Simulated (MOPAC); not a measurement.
Run report: BSiH4OF, property calculation

BSiH4OF, computed with PM3, closed shell (MOPAC 23.2.5).

The geometry was optimised with PM3.

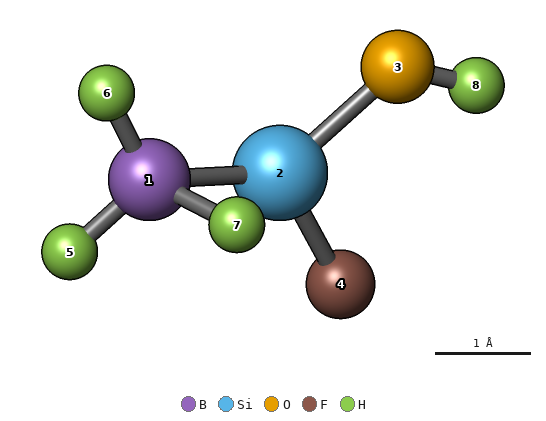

The structure as given in the input (ball-and-stick view, seen at a tilt; atoms are numbered from 1 in the order of the input). Bond lengths as drawn: B–H 1.14 to 1.23 Å, B–Si 1.71 Å, F–Si 1.59 Å, H–O 0.94 Å and O–Si 1.67 Å.

**Results in brief**

```json
{"quantity": "outcome", "value": "converged"}
{"quantity": "heat of formation", "value": "−150.64 kcal/mol"}
{"quantity": "basis functions", "value": "20"}
{"quantity": "HOMO", "value": "−9.76 eV"}
{"quantity": "LUMO", "value": "−0.47 eV"}
{"quantity": "dipole moment", "value": "3.52 D"}
{"quantity": "hardware", "value": "1 thread of Intel Xeon (Granite Rapids), 64 GiB of memory available, shared host"}
{"quantity": "peak memory", "value": "0.11 GiB"}
```

**Remarks**

MOPAC's energies along a path are heats of formation.

**Input (calc.mop)**
```
PM3 1SCF LOCALIZE BONDS ENPART AUX(PRECISION=9) THREADS=1
job BFH4OSi
B[SiH](O)F
B 0.000000 1 0.000000 1 0.000000 1
Si 1.708456 1 0.000000 1 0.000000 1
O 2.735993 1 1.313868 1 0.000000 1
F 2.685848 1 -1.175695 1 0.438045 1
H -0.615991 1 -0.958731 1 -0.086055 1
H -0.635662 1 0.855476 1 -0.412534 1
H 0.330459 1 0.216692 1 1.159860 1
H 3.635874 1 1.217371 1 0.268366 1
```

Launched with:
```bash
mopac calc.mop
```

**What the program printed**
```
MOPAC v23.2.5
PM3 CALCULATION RESULTS

 *  PM3        - The PM3 Hamiltonian to be used
 *  1SCF       - DO 1 SCF AND THEN STOP
 *  THREADS=1  - MULTI-THREADING NOT USED
 *  AUX        - OUTPUT AUXILIARY INFORMATION
 *  ENPART     - ENERGY TO BE PARTITIONED INTO COMPONENTS
 *  BONDS      - FINAL BOND-ORDER MATRIX TO BE PRINTED
 *  LOCALIZE   - LOCALIZED ORBITALS TO BE PRINTED
PM3 1SCF LOCALIZE BONDS ENPART AUX(PRECISION=9) THREADS=1
 job BFH4OSi
 B[SiH](O)F
   ATOM   CHEMICAL          X               Y               Z
  NUMBER   SYMBOL      (ANGSTROMS)     (ANGSTROMS)     (ANGSTROMS)

     1       B          0.00000000  *   0.00000000  *   0.00000000  *
     2      Si          1.70845600  *   0.00000000  *   0.00000000  *
     3       O          2.73599300  *   1.31386800  *   0.00000000  *
     4       F          2.68584800  *  -1.17569500  *   0.43804500  *
     5       H         -0.61599100  *  -0.95873100  *  -0.08605500  *
     6       H         -0.63566200  *   0.85547600  *  -0.41253400  *
     7       H          0.33045900  *   0.21669200  *   1.15986000  *
     8       H          3.63587400  *   1.21737100  *   0.26836600  *

          CARTESIAN COORDINATES

    NO.       ATOM           X           Y           Z

     1         B          0.0000      0.0000      0.0000
     2        Si          1.7085      0.0000      0.0000
     3         O          2.7360      1.3139      0.0000
     4         F          2.6858     -1.1757      0.4380
     5         H         -0.6160     -0.9587     -0.0861
     6         H         -0.6357      0.8555     -0.4125
     7         H          0.3305      0.2167      1.1599
     8         H          3.6359      1.2174      0.2684

           Empirical Formula: H4 O B Si F  =     8 atoms

      MOLECULAR POINT GROUP   :   C1

      RHF CALCULATION, NO. OF DOUBLY OCCUPIED LEVELS = 12

 -------------------------------------------------------------------------------
 PM3 1SCF LOCALIZE BONDS ENPART AUX(PRECISION=9) THREADS=1
 job BFH4OSi
 B[SiH](O)F

     1SCF WAS SPECIFIED, SO BFGS WAS NOT USED
     SCF FIELD WAS ACHIEVED

                              PM3 CALCULATION

          FINAL HEAT OF FORMATION =       -150.63701 KCAL/MOL =    -630.26527 KJ/MOL

          COSMO AREA              =        105.35 SQUARE ANGSTROMS
          COSMO VOLUME            =         92.72 CUBIC ANGSTROMS

          IONIZATION POTENTIAL    =          9.760830 EV
          HOMO LUMO ENERGIES (EV) =         -9.761 -0.468
          NO. OF FILLED LEVELS    =         12
          MOLECULAR WEIGHT        =         77.9249         POINT GROUP:  C1

          MOLECULAR DIMENSIONS (Angstroms)

            Atom       Atom       Distance
            H     8    H     5     4.78951
            H     6    F     4     3.39393
           Si     2    H     7     1.38241

          SCF CALCULATIONS        =          1

          WALL-CLOCK TIME         =      0.008 SECONDS
          COMPUTATION TIME        =      0.004 SECONDS

   ATOM   CHEMICAL          X               Y               Z
  NUMBER   SYMBOL      (ANGSTROMS)     (ANGSTROMS)     (ANGSTROMS)

     1       B          0.00000000  *   0.00000000  *   0.00000000  *
     2      Si          1.70845600  *   0.00000000  *   0.00000000  *
     3       O          2.73599300  *   1.31386800  *   0.00000000  *
     4       F          2.68584800  *  -1.17569500  *   0.43804500  *
     5       H         -0.61599100  *  -0.95873100  *  -0.08605500  *
     6       H         -0.63566200  *   0.85547600  *  -0.41253400  *
     7       H          0.33045900  *   0.21669200  *   1.15986000  *
     8       H          3.63587400  *   1.21737100  *   0.26836600  *

                             CARTESIAN COORDINATES

   1    B        0.000000000     0.000000000     0.000000000
   2   Si        1.708456000     0.000000000     0.000000000
   3    O        2.735993000     1.313868000     0.000000000
   4    F        2.685848000    -1.175695000     0.438045000
   5    H       -0.615991000    -0.958731000    -0.086055000
   6    H       -0.635662000     0.855476000    -0.412534000
   7    H        0.330459000     0.216692000     1.159860000
   8    H        3.635874000     1.217371000     0.268366000

           Empirical Formula: H4 O B Si F  =     8 atoms

      MOLECULAR POINT GROUP   :   C1

                  EIGENVALUES
 -36.28125 -23.04339 -21.81766 -17.48228 -16.50873 -16.44946 -16.11718 -13.24089
 -12.87099 -11.86918 -11.33382  -9.76083  -0.46841   0.76320   1.24772   3.26314
   4.68359   5.06640   5.86674   8.01894

              NET ATOMIC CHARGES AND DIPOLE CONTRIBUTIONS

  ATOM NO.   TYPE          CHARGE      No. of ELECS.   s-Pop       p-Pop
    1          B          -0.634680        3.6347     0.83168     2.80300
    2         Si           1.067967        2.9320     1.00848     1.92356
    3          O          -0.486295        6.4863     1.74913     4.73716
    4          F          -0.285140        7.2851     1.61881     5.66633
    5          H           0.051349        0.9487     0.94865
    6          H           0.057200        0.9428     0.94280
    7          H           0.024035        0.9760     0.97597
    8          H           0.205565        0.7944     0.79444
 DIPOLE           X         Y         Z       TOTAL
 POINT-CHG.     1.996    -0.233    -0.336     2.038
 HYBRID         1.322     0.221     1.504     2.014
 SUM            3.318    -0.012     1.168     3.518

          ATOMIC ORBITAL ELECTRON POPULATIONS

     Atom    s        px        py        pz
    1  B   0.83168   0.94610   1.07080   0.78610
    2 Si   1.00848   0.77598   0.56618   0.58140
    3  O   1.74913   1.27026   1.64181   1.82508
    4  F   1.61881   1.88041   1.86400   1.92192
    5  H   0.94865
    6  H   0.94280
    7  H   0.97597
    8  H   0.79444

          BONDING CONTRIBUTION OF EACH M.O.

  0.9900  2.1455  1.5865  1.6661  0.2566  0.4684  0.3740  1.1267  0.7243  1.2890
  1.8785  1.8647 -1.3885 -2.0173 -1.6224 -1.8618 -1.7562 -1.8976 -2.0066 -1.8198

            (VALENCIES)   BOND ORDERS

     1  B     (3.895)     2 Si 1.200     6  H 0.957     5  H 0.955     7  H 0.724     3  O 0.027     4  F 0.023

     2 Si     (3.423)     1  B 1.200     3  O 0.993     4  F 0.949     7  H 0.237     5  H 0.019     6  H 0.017

     3  O     (2.044)     2 Si 0.993     8  H 0.934     4  F 0.056     1  B 0.027     7  H 0.021     5  H 0.011

     4  F     (1.057)     2 Si 0.949     3  O 0.056     1  B 0.023     6  H 0.012     7  H 0.011

     5  H     (0.997)     1  B 0.955     2 Si 0.019     3  O 0.011

     6  H     (0.997)     1  B 0.957     2 Si 0.017     4  F 0.012

     7  H     (0.999)     1  B 0.724     2 Si 0.237     3  O 0.021     4  F 0.011

     8  H     (0.958)     3  O 0.934

          NUMBER OF ITERATIONS =   8
          LOCALIZATION VALUE =   8.284702071

 NUMBER OF CENTERS  LMO ENERGY     COMPOSITION OF ORBITALS
                                   (AS PERCENT OF THE LMO)

  1    1.0209        -23.10023   O  3 98.97
  2    1.9517        -22.35741   O  3 59.74   H  8 39.42
  3    1.6983        -21.08722   O  3 71.32   SI 2 28.31
  4    1.7513        -20.95325   F  4 69.08   SI 2 30.62
  5    1.0028        -16.70683   F  4 99.86
  6    1.0660        -16.02716   F  4 96.82   SI 2  2.77
  7    1.0460        -16.00149   F  4 97.76   SI 2  1.73
  8    2.5644        -15.73330   H  7 48.18   B  1 36.89   SI 2 14.76
  9    2.0783        -14.49337   B  1 50.81   H  5 47.19   SI 2  1.62
 10    2.0683        -14.37082   B  1 51.34   H  6 46.88   SI 2  1.44
 11    1.9596        -13.37931   SI 2 57.98   B  1 41.73
 12    1.1409        -12.56528   O  3 93.44   SI 2  5.82

                     LOCALIZED ORBITALS

    ROOT NO.    1           2           3           4           5           6

           -23.10023   -22.35741   -21.08722   -20.95325   -16.70683   -16.02716

  S  B   1   0.00094     0.01737     0.01978    -0.01852     0.01245    -0.01054
 PX  B   1   0.00819     0.02274     0.02645    -0.02031     0.01728    -0.00031
 PY  B   1  -0.00454    -0.00321     0.00206     0.00401     0.00161    -0.00468
 PZ  B   1  -0.00055    -0.01245    -0.01229     0.01046    -0.00799    -0.03080

  S Si   2  -0.03779    -0.01585    -0.29723     0.28094    -0.02187    -0.00448
 PX Si   2  -0.03452     0.02697    -0.29892     0.28614     0.00548    -0.08460
 PY Si   2   0.07035    -0.07316    -0.32415    -0.35703    -0.01564    -0.01952
 PZ Si   2  -0.02269     0.01730    -0.01832     0.13394    -0.00403     0.14182

  S  O   3   0.76885     0.32143    -0.42165    -0.01039     0.00353     0.01695
 PX  O   3  -0.20274     0.65775     0.31696     0.00170    -0.00646     0.00146
 PY  O   3   0.57403    -0.13084     0.65630     0.03286    -0.00657    -0.02590
 PZ  O   3  -0.16716     0.21062    -0.06507    -0.00586     0.00086    -0.01735

  S  F   4   0.03591    -0.02106     0.02640     0.65929     0.60891     0.00715
 PX  F   4  -0.01898     0.00934    -0.00424    -0.33091     0.52553    -0.54654
 PY  F   4   0.01846    -0.01103     0.02800     0.35801    -0.55610    -0.21742
 PZ  F   4  -0.00737     0.00407    -0.00578    -0.13595     0.20592     0.78876

  S  H   5   0.00639    -0.00516    -0.02714    -0.00703    -0.00042    -0.00303

  S  H   6  -0.00533     0.00670     0.00586     0.02785    -0.00082     0.00821

  S  H   7  -0.00093     0.00159    -0.00487     0.00585     0.00277    -0.03957

  S  H   8   0.00545     0.62787     0.00994    -0.00283     0.00119    -0.01335

    ROOT NO.    7           8           9          10          11          12

           -16.00149   -15.73330   -14.49337   -14.37082   -13.37931   -12.56528

  S  B   1   0.01425     0.27778     0.34647     0.34008     0.31855    -0.00252
 PX  B   1   0.02158     0.11156    -0.31138    -0.33094     0.50147     0.01395
 PY  B   1  -0.00788     0.09617    -0.53778     0.48492    -0.03977    -0.00844
 PZ  B   1  -0.02935     0.51963    -0.04352    -0.23028    -0.25056    -0.05515

  S Si   2   0.03547     0.04585    -0.03057    -0.02491     0.57406     0.01827
 PX Si   2   0.04089    -0.14744    -0.02757    -0.02007    -0.42111    -0.07578
 PY Si   2   0.09041     0.06526    -0.11820     0.09690    -0.04512     0.04230
 PZ Si   2   0.07876     0.34575    -0.02225    -0.06353    -0.26621     0.22436

  S  O   3  -0.02839     0.00003     0.02530    -0.00943    -0.01343    -0.01456
 PX  O   3   0.00999     0.00267    -0.00986     0.00393    -0.02372    -0.24516
 PY  O   3   0.03435    -0.00617    -0.03114     0.00803     0.00593     0.19868
 PZ  O   3  -0.01790    -0.02349     0.00834     0.00325    -0.00976     0.91358

  S  F   4  -0.00075     0.00376    -0.01475     0.03511    -0.00377     0.00216
 PX  F   4   0.50479     0.00317     0.01003    -0.01978    -0.00071     0.00532
 PY  F   4   0.66764    -0.00023    -0.00301     0.01745    -0.00254    -0.00243
 PZ  F   4   0.52637    -0.01533     0.00530    -0.00471    -0.00140    -0.02215

  S  H   5   0.01175     0.01871     0.68698     0.02863     0.01303     0.00622

  S  H   6  -0.00377     0.02184     0.02937     0.68466     0.01755     0.00464

  S  H   7  -0.01871     0.69409     0.01781     0.01978    -0.00699    -0.05903

  S  H   8   0.02390     0.00675    -0.02201     0.00975     0.03852     0.00035

          BONDING CONTRIBUTION OF EACH M.O.

  0.0649  1.9277  1.5711  1.6495  0.0087  0.2114  0.1433  2.3624  2.0393  2.0303
  1.9298  0.4320 -1.3885 -2.0173 -1.6224 -1.8618 -1.7562 -1.8976 -2.0066 -1.8198

            For more detail of energy partitioning, add keyword 'LARGE'

                    Total contribution from hydrogen bonds:         0.000 disp.:    0.000 Tot:     0.000 kcal/mol

***  SUMMARY OF ENERGY PARTITION  ***
 ---------------------------------------
     ONE-CENTER TERMS

 ELECTRON-NUCLEAR  (ONE-ELECTRON)        -1535.8809 EV
 ELECTRON-ELECTRON (TWO-ELECTRON)          662.7067 EV

 TOTAL OF ONE-CENTER TERMS                -873.1742 EV
 ---------------------------------------
     TWO-CENTER TERMS

 RESONANCE ENERGY                          -82.1908 EV
 EXCHANGE ENERGY                           -33.7280 EV

 EXCHANGE + RESONANCE ENERGY:             -115.9188 EV

 ELECTRON-ELECTRON REPULSION              1175.5358 EV
 ELECTRON-NUCLEAR ATTRACTION             -2404.5087 EV
 NUCLEAR-NUCLEAR REPULSION                1251.5460 EV

 TOTAL ELECTROSTATIC INTERACTION            22.5731 EV

 GRAND TOTAL OF TWO-CENTER TERMS           -93.3457 EV
 ---------------------------------------
 ETOT (EONE + ETWO)                       -966.5199 EV

 *                    *
 * JOB ENDED NORMALLY *
 *                    *

 TOTAL JOB TIME:             0.01 SECONDS

 == MOPAC DONE ==
```

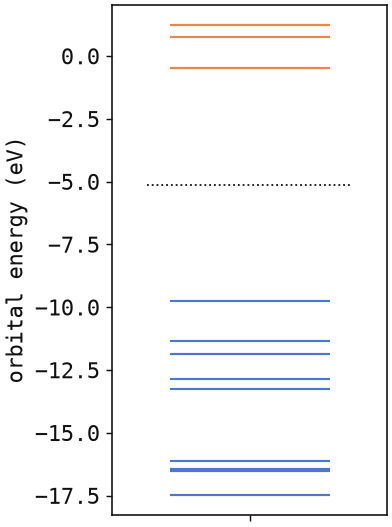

Orbital energies near the frontier; the dotted line parts filled from empty levels, and levels within 0.02 eV of each other stand side by side. Highest filled −9.76 eV, lowest empty −0.47 eV, 9.29 eV apart.
